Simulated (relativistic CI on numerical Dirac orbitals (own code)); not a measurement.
```
atom Mo  Z=42  charge=3  electrons=39
nucleus A=98  rms_radius_fm=4.4091
hamiltonian dirac-coulomb  breit=on  qed=on  c_scale=1
orbitals kli  potential=per-configuration
slater_scale 0.8
correlation none
mixing on
configurations
  [Kr] 4d3
  [He] 2s2 2p5 3s2 3p6 3d10 4s2 4p6 4d4
end
absorption L2,3 T=300 lorentz=0.96 gauss=0.5
crystal_field Oh 10Dq=35500
```

Multiplet model: relativistic Dirac–Coulomb–Breit theory, one configuration a step, Slater integrals scaled by 0.8, 300 K, Voigt broadening (Lorentzian 0.96 eV, Gaussian 0.5 eV full widths), computed with a radial Dirac CI code. Dichroism is for the ground state at zero temperature, magnetised by an exchange field of 10 meV on Sz (linear: z less the mean of x and y).

The L₂,₃ X-ray absorption spectrum that results, with the strongest transitions as sticks:

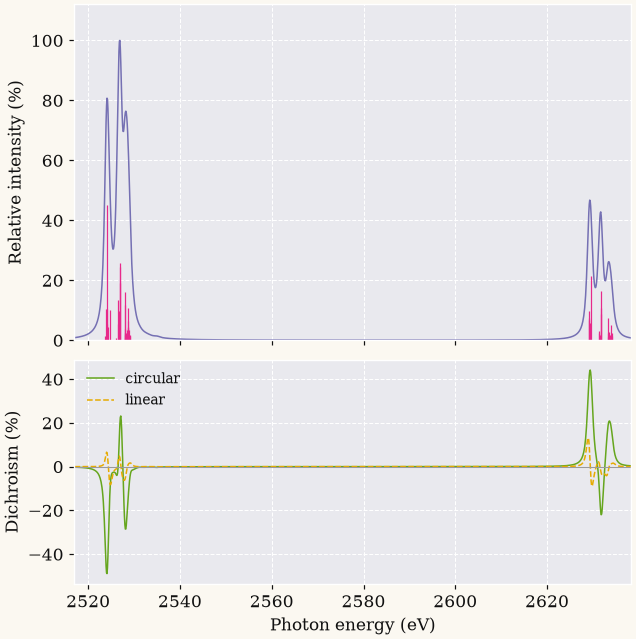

The main maxima lie at 2524.1 eV (81), 2526.9 eV (100), 2528.2 eV (76), 2629.3 eV (47), 2631.7 eV (43) and 2633.4 eV (26), heights in % of the largest; the centroid is at 2558.9 eV. The lower edge holds 0.69 of the intensity (branching ratio, edges parted at 2583 eV), and the core spin-orbit splitting of the orbitals is 109 eV. The ground state has S = 1.50. The circular dichroism (Δm = −1 less Δm = +1) is largest at 2524.1 eV, −49 % of the isotropic maximum; its integrals over the lower and upper edge are −0.044 and 0.047 of the sum over the three polarisations. The magnetised ground state has ⟨Lz⟩ = 0.09 and ⟨Sz⟩ = −1.50.

Caveat: free-ion energies, so absolute edge positions are off by a few eV from solids.
